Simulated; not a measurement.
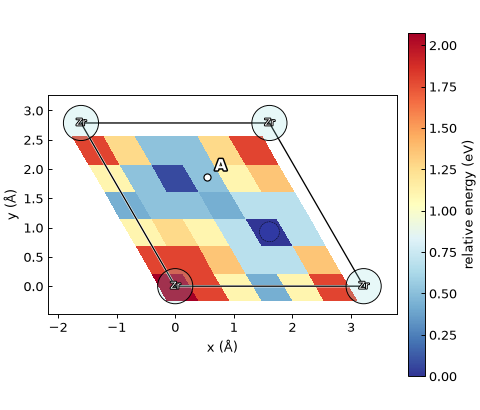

C on a two-dimensional sheet of Zr₂N of the M2X type (3 atoms of substrate and one adsorbate in a 1 × 1 cell). 
- C is moved over the surface cell; relaxed at each place: the height of the adsorbate's atoms; substrate rigid; the origin of the map has the adsorbate above Zr1.
- Places are given modulo a cell vector. The map is drawn in real space over the plane of the surface.
- The scan uses a 6 × 6 grid; 10 points were computed and 26 follow by symmetry.
- Energies: eV, counted from the lowest grid point.
- Energies and slopes of some neighbouring points disagree (a jump in structure or state, or too coarse a mesh). The magnetic moment jumps between some neighbouring points. With one adsorbate in each 1 × 1 cell, its nearest image is 3.2 Å away, so neighbouring adsorbates interact.
- Theory: DFT PBE+D3(BJ), scalar-relativistic, plane waves, PAW. Settings: cutoff 420 eV, k-mesh 9×9×1, gaussian smearing 0.1 eV, spin-polarised.

In the figure: one coloured cell a grid point, labelled circles for the atoms of the top layer and small ones for the second layer, the outline of one cell of the plane, the point A.

Q: Is A at rest? If not, where is it pushed?

A: A, at (3/6, 4/6) of the cell vectors, is not a stationary point. The computed force is 1.3 eV/Å in the plane, pointing down and left in the picture (components −1.1 and −0.8 eV/Å).

PAW datasets: the set soft_1.

The run behind this (4 atoms in its input) took 40 min of wall time on one thread of Arm Neoverse N1. Launch command: `dft run input.yaml --threads 1 --pin off --max-ram 3072MiB --backend cpu --events-out ev --progress --plain --runs-dir out`. The host was shared, so the time is rough. The program was a development build.
